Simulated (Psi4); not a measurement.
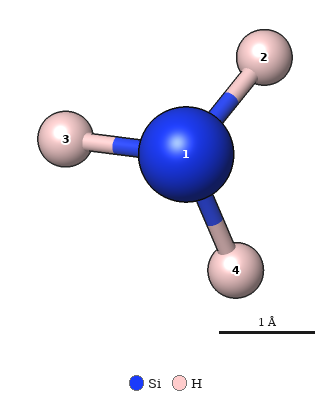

The structure as given in the input (ball-and-stick view, seen at a tilt; atoms are numbered from 1 in the order of the input). Bond lengths as drawn: H–Si 1.55 Å.

## Molecular dynamics, with input and output: SiH3 (charge −1) (part 1 of 2)

The run: molecular dynamics of SiH3, charge −1, SMILES [SiH3-]. Method and program: B3LYP/cc-pVTZ, RKS (Psi4 1.11).

The geometry comes from this level: PBE0-D4/def2-TZVPD.

## Input (run_ase.py)
```python
import numpy as np
from ase.calculators.psi4 import Psi4
from ase import Atoms
from ase import units
from ase.md.velocitydistribution import MaxwellBoltzmannDistribution, Stationary
from ase.md.verlet import VelocityVerlet

a = Atoms(['Si', 'H', 'H', 'H'], positions=[
    [0.539700, -0.050700, -0.300900],
    [0.426600, 0.622300, 1.085900],
    [-0.298500, -1.283700, 0.106800],
    [-0.667800, 0.712200, -0.891800],
])
calc = Psi4(atoms=a, method='b3lyp', basis='cc-pVTZ', memory='1600MB', num_threads=1, charge=-1, multiplicity=1, label='psi4-calc')
a.calc = calc

MaxwellBoltzmannDistribution(a, temperature_K=600.0, rng=np.random.default_rng(445))
Stationary(a)
dyn = VelocityVerlet(a, 1.0 * units.fs)
def show():
    ep, ek = a.get_potential_energy(), a.get_kinetic_energy()
    print(f'step {dyn.nsteps:3d}  Epot {ep:14.6f}  Ekin {ek:9.6f}  Etot {ep + ek:14.6f} eV  T {a.get_temperature():7.1f} K')
dyn.attach(show)
dyn.run(40)
```

Command:
```bash
python run_ase.py
```

## Output
```
gradient() will perform analytic gradient computation.

   => Loading Basis Set <=

    Name: CC-PVTZ
    Role: ORBITAL
    Keyword: BASIS

         ---------------------------------------------------------
                                   SCF
                              RKS Reference
                        1 Threads,   1525 MiB Core
         ---------------------------------------------------------

  ==> Geometry <==

    Molecular point group: c1
    Full point group: C1

    Geometry (in Angstrom), charge = -1, multiplicity = 1:

       Center              X                  Y                   Z               Mass
    ------------   -----------------  -----------------  -----------------  -----------------
         SI           0.023393762483    -0.034401574807    -0.068649270190    27.976926534650
         H            1.008483830107     0.759311472078     0.762819946423     1.007825032230
         H           -0.623510915070    -0.970392389042     1.012211908096     1.007825032230
         H           -1.034376882413     1.166058517499     0.130651699019     1.007825032230

  Running in c1 symmetry.

  Rotational constants: A =      4.00883  B =      3.55243  C =      3.07981 [cm^-1]
  Rotational constants: A = 120181.62959  B = 106499.08346  C =  92330.43087 [MHz]
  Nuclear repulsion =   14.899230825282178

  Charge       = -1
  Multiplicity = 1
  Electrons    = 18
  Nalpha       = 9
  Nbeta        = 9

  ==> Algorithm <==

  SCF Algorithm Type is DF.
  DIIS enabled.
  MOM disabled.
  Fractional occupation disabled.
  Guess Type is SAD.
  Energy threshold   = 1.00e-08
  Density threshold  = 1.00e-08
  Integral threshold = 1.00e-12

  ==> Primary Basis <==

  Basis Set: CC-PVTZ
    Blend: CC-PVTZ
    Number of shells: 30
    Number of basis functions: 76
    Number of Cartesian functions: 84
    Spherical Harmonics?: true
    Max angular momentum: 3

  ==> DFT Potential <==

   => LibXC <=

    Version 7.1.2

   => Composite Functional: B3LYP <=

    B3LYP Hyb-GGA Exchange-Correlation Functional

    Deriv               =              1
    GGA                 =           TRUE
    Meta                =          FALSE

    Exchange Hybrid     =           TRUE
    MP2 Hybrid          =          FALSE

   => Exchange Functionals <=

    0.0800   Slater exchange
    0.7200         Becke 88

   => Exact (HF) Exchange <=

    0.2000               HF

   => Correlation Functionals <=

    0.1900   Vosko, Wilk & Nusair (VWN5_RPA)
    0.8100   Lee, Yang & Parr

   => LibXC Density Thresholds  <==

    XC_HYB_GGA_XC_B3LYP:  1.00E-15

   => Molecular Quadrature <=

    Radial Scheme          =       TREUTLER
    Pruning Scheme         =           NONE
    Nuclear Scheme         =       TREUTLER

    Blocking Scheme        =         OCTREE
    BS radius alpha        =              1
    Pruning alpha          =              1
    Radial Points          =             75
    Spherical Points       =            302
    Total Points           =          87519
    Total Blocks           =            702
    Max Points             =            255
    Max Functions          =             76
    Weights Tolerance      =       1.00E-15

   => Loading Basis Set <=

    Name: (CC-PVTZ AUX)
    Role: JKFIT
    Keyword: DF_BASIS_SCF

  ==> Integral Setup <==

  DFHelper Memory: AOs need 0.011 GiB; user supplied 0.931 GiB.
  SCF_SUBTYPE=INCORE selected. In-core MEM_DF algorithm will be used.
  Using in-core AOs.

  ==> MemDFJK: Density-Fitted J/K Matrices <==

    J tasked:                   Yes
    K tasked:                   Yes
    wK tasked:                   No
    Memory [MiB]:               953
    Algorithm:                 Core
    Schwarz Cutoff:           1E-12
    Mask sparsity (%):       0.0000
    Fitting Condition:        1E-10

   => Auxiliary Basis Set <=

  Basis Set: (CC-PVTZ AUX)
    Blend: CC-PVTZ-JKFIT
    Number of shells: 67
    Number of basis functions: 211
    Number of Cartesian functions: 250
    Spherical Harmonics?: true
    Max angular momentum: 4

  Cached 100.0% of DFT collocation blocks in 0.186 [GiB].

  Minimum eigenvalue in the overlap matrix is 3.9724949218E-03.
  Reciprocal condition number of the overlap matrix is 8.1032076237E-04.
    Using symmetric orthogonalization.

  ==> Pre-Iterations <==

  SCF Guess: Superposition of Atomic Densities via on-the-fly atomic UHF (no occupation information).

   -------------------------
    Irrep   Nso     Nmo
   -------------------------
     A         76      76
   -------------------------
    Total      76      76
   -------------------------

  ==> Iterations <==

                           Total Energy        Delta E     RMS |[F,P]|

   @DF-RKS iter SAD:  -290.86307375841182   -2.90863e+02   0.00000e+00
   @DF-RKS iter   1:  -291.17943761064902   -3.16364e-01   5.50586e-03 DIIS/ADIIS
   @DF-RKS iter   2:  -291.22541646779456   -4.59789e-02   4.63664e-03 DIIS/ADIIS
   @DF-RKS iter   3:  -291.30618859517512   -8.07721e-02   1.86486e-04 DIIS/ADIIS
   @DF-RKS iter   4:  -291.30632813297598   -1.39538e-04   9.09484e-05 DIIS
   @DF-RKS iter   5:  -291.30637275474351   -4.46218e-05   5.56375e-06 DIIS
   @DF-RKS iter   6:  -291.30637288805292   -1.33309e-07   2.82658e-06 DIIS
   @DF-RKS iter   7:  -291.30637293528582   -4.72329e-08   4.19499e-07 DIIS
   @DF-RKS iter   8:  -291.30637293631401   -1.02818e-09   4.46762e-08 DIIS
   @DF-RKS iter   9:  -291.30637293632344   -9.43601e-12   1.72933e-08 DIIS
   @DF-RKS iter  10:  -291.30637293632526   -1.81899e-12   3.83105e-09 DIIS
  Energy and wave function converged.

  ==> Post-Iterations <==

   Electrons on quadrature grid:
      Ntotal   =   17.9999919643 ; deviation = -8.036e-06

    Orbital Energies [Eh]
    ---------------------

    Doubly Occupied:

       1A    -65.866675     2A     -5.009637     3A     -3.368822
       4A     -3.368403     5A     -3.365505     6A     -0.269749
       7A     -0.099656     8A     -0.076223     9A      0.025068

    Virtual:

      10A      0.231573    11A      0.245874    12A      0.257639
      13A      0.390090    14A      0.398432    15A      0.419152
      16A      0.432795    17A      0.438279    18A      0.454433
      19A      0.509595    20A      0.517359    21A      0.558083
      22A      0.616349    23A      0.709348    24A      0.749834
      25A      0.911390    26A      0.951604    27A      0.991270
      28A      1.062892    29A      1.097768    30A      1.156067
      31A      1.191779    32A      1.204844    33A      1.214063
      34A      1.221109    35A      1.243878    36A      1.284295
      37A      1.459849    38A      1.475845    39A      1.508198
      40A      1.556181    41A      1.561406    42A      1.621223
      43A      1.632598    44A      1.735746    45A      1.767494
      46A      2.371626    47A      2.541796    48A      2.560178
      49A      2.607240    50A      2.918796    51A      2.985379
      52A      3.417451    53A      3.424977    54A      3.439554
      55A      3.491174    56A      3.495468    57A      3.563321
      58A      3.630446    59A      3.656360    60A      3.718087
      61A      3.762772    62A      3.809711    63A      3.820420
      64A      3.879914    65A      4.059979    66A      4.078879
      67A      4.090812    68A      4.110011    69A      4.170150
      70A      4.228008    71A      4.280533    72A      4.335932
      73A      4.405139    74A      4.716789    75A      4.778503
      76A      5.221716

    Final Occupation by Irrep:
              A
    DOCC [     9 ]
    NA   [     9 ]
    NB   [     9 ]

  @DF-RKS Final Energy:  -291.30637293632526

   => Energetics <=

    Nuclear Repulsion Energy =             14.8992308252821779
    One-Electron Energy =                -436.8694484674319938
    Two-Electron Energy =                 148.5350044323881491
    DFT Exchange-Correlation Energy =     -17.8711597265636044
    Empirical Dispersion Energy =           0.0000000000000000
    VV10 Nonlocal Energy =                  0.0000000000000000
    Total Energy =                       -291.3063729363252605

Computation Completed

Properties will be evaluated at   0.000000,   0.000000,   0.000000 [a0]

Properties computed using the SCF density matrix

 Multipole Moments:

 ------------------------------------------------------------------------------------
     Multipole            Electronic (a.u.)      Nuclear  (a.u.)        Total (a.u.)
 ------------------------------------------------------------------------------------

 L = 1.  Multiply by 2.5417464519 to convert [e a0] to [Debye]
 Dipole X            :          0.7518142           -0.6082864            0.1435278
 Dipole Y            :         -1.0164741            0.8945124           -0.1219618
 Dipole Z            :         -1.8336704            1.7850235           -0.0486468
 Magnitude           :                                                    0.1945287

 ------------------------------------------------------------------------------------

	total time  =          2 seconds =       0.03 minutes

         ------------------------------------------------------------
                                   SCF GRAD
         ------------------------------------------------------------

  ==> Geometry <==

    Molecular point group: c1
    Full point group: C1

    Geometry (in Angstrom), charge = -1, multiplicity = 1:

       Center              X                  Y                   Z               Mass
    ------------   -----------------  -----------------  -----------------  -----------------
         SI           0.023393762483    -0.034401574807    -0.068649270190    27.976926534650
         H            1.008483830107     0.759311472078     0.762819946423     1.007825032230
         H           -0.623510915070    -0.970392389042     1.012211908096     1.007825032230
         H           -1.034376882413     1.166058517499     0.130651699019     1.007825032230

  Nuclear repulsion =   14.899230825282176

  ==> Basis Set <==

  Basis Set: CC-PVTZ
    Blend: CC-PVTZ
    Number of shells: 30
    Number of basis functions: 76
    Number of Cartesian functions: 84
    Spherical Harmonics?: true
    Max angular momentum: 3

  ==> DFJKGrad: Density-Fitted SCF Gradients <==

    Gradient:                    1
    J tasked:                  Yes
    K tasked:                  Yes
    wK tasked:                  No
    Integrals threads:           1
    Memory [MiB]:             1144
    Schwarz Cutoff:          1E-12
    Fitting Condition:       1E-10

   => Auxiliary Basis Set <=

  Basis Set: (CC-PVTZ AUX)
    Blend: CC-PVTZ-JKFIT
    Number of shells: 67
    Number of basis functions: 211
    Number of Cartesian functions: 250
    Spherical Harmonics?: true
    Max angular momentum: 4

  ==> DFT Potential <==

   => LibXC <=

    Version 7.1.2

   => Composite Functional: B3LYP <=

    B3LYP Hyb-GGA Exchange-Correlation Functional

    Deriv               =              1
    GGA                 =           TRUE
    Meta                =          FALSE

    Exchange Hybrid     =           TRUE
    MP2 Hybrid          =          FALSE

   => Exchange Functionals <=

    0.0800   Slater exchange
    0.7200         Becke 88

   => Exact (HF) Exchange <=

    0.2000               HF

   => Correlation Functionals <=

    0.1900   Vosko, Wilk & Nusair (VWN5_RPA)
    0.8100   Lee, Yang & Parr

   => LibXC Density Thresholds  <==

    XC_HYB_GGA_XC_B3LYP:  1.00E-15

   => Molecular Quadrature <=

    Radial Scheme          =       TREUTLER
    Pruning Scheme         =           NONE
    Nuclear Scheme         =       TREUTLER

    Blocking Scheme        =         OCTREE
    BS radius alpha        =              1
    Pruning alpha          =              1
    Radial Points          =             75
    Spherical Points       =            302
    Total Points           =          87519
    Total Blocks           =            702
    Max Points             =            255
    Max Functions          =             76
    Weights Tolerance      =       1.00E-15

  -Total Gradient:
     Atom            X                  Y                   Z
    ------   -----------------  -----------------  -----------------
       1        0.017389349202    -0.007719382417     0.007681279493
       2       -0.007280853262     0.001964927134    -0.009956119289
       3       -0.005218278541    -0.006373091216    -0.001090436900
       4       -0.004893820547     0.012135446208     0.003361205288

	total time  =          1 seconds =       0.02 minutes
```

## Standard output
```
step   0  Epot   -7926.937085  Ekin  0.226000  Etot   -7926.711085 eV  T   437.1 K
step   1  Epot   -7926.929624  Ekin  0.218721  Etot   -7926.710903 eV  T   423.0 K
step   2  Epot   -7926.910131  Ekin  0.199708  Etot   -7926.710423 eV  T   386.3 K
step   3  Epot   -7926.885657  Ekin  0.175716  Etot   -7926.709940 eV  T   339.9 K
step   4  Epot   -7926.863571  Ekin  0.153942  Etot   -7926.709629 eV  T   297.7 K
step   5  Epot   -7926.848501  Ekin  0.138930  Etot   -7926.709570 eV  T   268.7 K
step   6  Epot   -7926.841267  Ekin  0.131557  Etot   -7926.709709 eV  T   254.4 K
step   7  Epot   -7926.839993  Ekin  0.130095  Etot   -7926.709898 eV  T   251.6 K
step   8  Epot   -7926.842020  Ekin  0.131962  Etot   -7926.710058 eV  T   255.2 K
step   9  Epot   -7926.845068  Ekin  0.134903  Etot   -7926.710165 eV  T   260.9 K
step  10  Epot   -7926.847672  Ekin  0.137489  Etot   -7926.710183 eV  T   265.9 K
step  11  Epot   -7926.849574  Ekin  0.139480  Etot   -7926.710094 eV  T   269.8 K
step  12  Epot   -7926.852129  Ekin  0.142196  Etot   -7926.709933 eV  T   275.0 K
step  13  Epot   -7926.858117  Ekin  0.148351  Etot   -7926.709766 eV  T   286.9 K
step  14  Epot   -7926.870317  Ekin  0.160592  Etot   -7926.709725 eV  T   310.6 K
step  15  Epot   -7926.889033  Ekin  0.179045  Etot   -7926.709988 eV  T   346.3 K
step  16  Epot   -7926.910207  Ekin  0.199724  Etot   -7926.710483 eV  T   386.3 K
step  17  Epot   -7926.926510  Ekin  0.215625  Etot   -7926.710885 eV  T   417.0 K
step  18  Epot   -7926.931296  Ekin  0.220205  Etot   -7926.711091 eV  T   425.9 K
step  19  Epot   -7926.921717  Ekin  0.210882  Etot   -7926.710835 eV  T   407.9 K
step  20  Epot   -7926.900841  Ekin  0.190380  Etot   -7926.710460 eV  T   368.2 K
step  21  Epot   -7926.875184  Ekin  0.165250  Etot   -7926.709934 eV  T   319.6 K
step  22  Epot   -7926.852249  Ekin  0.142660  Etot   -7926.709589 eV  T   275.9 K
step  23  Epot   -7926.836966  Ekin  0.127441  Etot   -7926.709525 eV  T   246.5 K
step  24  Epot   -7926.830519  Ekin  0.120859  Etot   -7926.709661 eV  T   233.8 K
step  25  Epot   -7926.831182  Ekin  0.121313  Etot   -7926.709869 eV  T   234.6 K
step  26  Epot   -7926.835943  Ekin  0.125892  Etot   -7926.710051 eV  T   243.5 K
step  27  Epot   -7926.841892  Ekin  0.131729  Etot   -7926.710163 eV  T   254.8 K
step  28  Epot   -7926.847059  Ekin  0.136880  Etot   -7926.710179 eV  T   264.7 K
step  29  Epot   -7926.851005  Ekin  0.140916  Etot   -7926.710089 eV  T   272.5 K
step  30  Epot   -7926.855201  Ekin  0.145249  Etot   -7926.709952 eV  T   280.9 K
step  31  Epot   -7926.862439  Ekin  0.152701  Etot   -7926.709738 eV  T   295.3 K
step  32  Epot   -7926.875520  Ekin  0.165793  Etot   -7926.709727 eV  T   320.7 K
step  33  Epot   -7926.894426  Ekin  0.184362  Etot   -7926.710063 eV  T   356.6 K
step  34  Epot   -7926.914789  Ekin  0.204333  Etot   -7926.710455 eV  T   395.2 K
step  35  Epot   -7926.929906  Ekin  0.219023  Etot   -7926.710883 eV  T   423.6 K
step  36  Epot   -7926.933428  Ekin  0.222399  Etot   -7926.711029 eV  T   430.1 K
step  37  Epot   -7926.923055  Ekin  0.212150  Etot   -7926.710904 eV  T   410.3 K
step  38  Epot   -7926.901245  Ekin  0.190790  Etot   -7926.710455 eV  T   369.0 K
step  39  Epot   -7926.874464  Ekin  0.164522  Etot   -7926.709942 eV  T   318.2 K
step  40  Epot   -7926.850165  Ekin  0.140605  Etot   -7926.709560 eV  T   271.9 K
```

## Trajectory as extended XYZ (Å, eV, eV/Å), 41 frames, from step=0 to step=40
```
4
Properties=species:S:1:pos:R:3:forces:R:3 step=0 energy=-7926.93715
Si    0.5397   -0.0507   -0.3009    0.0963  -0.0090  -0.0549
H     0.4266    0.6223    1.0859   -0.0161   0.0194   0.0451
H    -0.2985   -1.2837    0.1068   -0.0356  -0.0317   0.0183
H    -0.6678    0.7122   -0.8918   -0.0447   0.0215  -0.0086
4
Properties=species:S:1:pos:R:3:forces:R:3 step=1 energy=-7926.92969
Si    0.5393   -0.0522   -0.3007   -0.0979   0.0279  -0.4085
H     0.4602    0.6456    1.0554   -0.0318   0.0413   0.3013
H    -0.3003   -1.2904    0.1065   -0.0118   0.0571   0.0708
H    -0.6885    0.7366   -0.8676    0.1413  -0.1263   0.0365
4
Properties=species:S:1:pos:R:3:forces:R:3 step=2 energy=-7926.91020
Si    0.5389   -0.0536   -0.3006   -0.2743   0.0606  -0.7069
H     0.4935    0.6693    1.0278   -0.0381   0.0565   0.5184
H    -0.3022   -1.2966    0.1069    0.0124   0.1413   0.1241
H    -0.7078    0.7598   -0.8431    0.2999  -0.2580   0.0641
```

Run time: the Psi4 run behind this (4 atoms in its input) took 2.4 min of wall time on one thread of Intel Xeon at 2.6 GHz (Ice Lake). The host was shared with other jobs.
